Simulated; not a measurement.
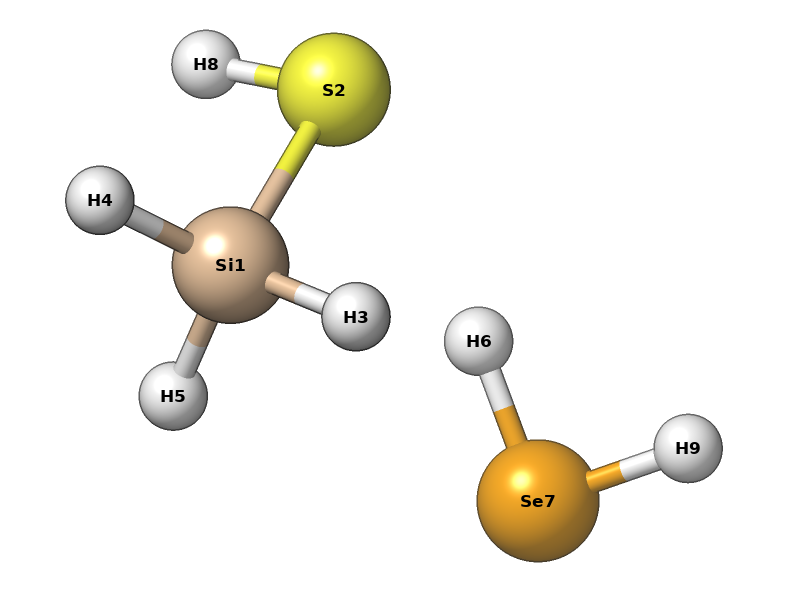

Numbered structure. Computed geometry: PBE0-D4/def2-TZVP optimisation.

Give the bond lengths.

| bond | length (Å) |
| --- | --- |
| Si1–S2 | 2.145 |
| Si1–H3 | 1.480 |
| Si1–H4 | 1.485 |
| Si1–H5 | 1.483 |
| S2–H8 | 1.344 |
| H6–Se7 | 1.471 |
| Se7–H9 | 1.467 |

Timing: the PBE0-D4/def2-TZVP run behind this (9 atoms in its input) took 80 s on 4 threads of virtual AMD Turin. The host was shared, and the program was a development build.
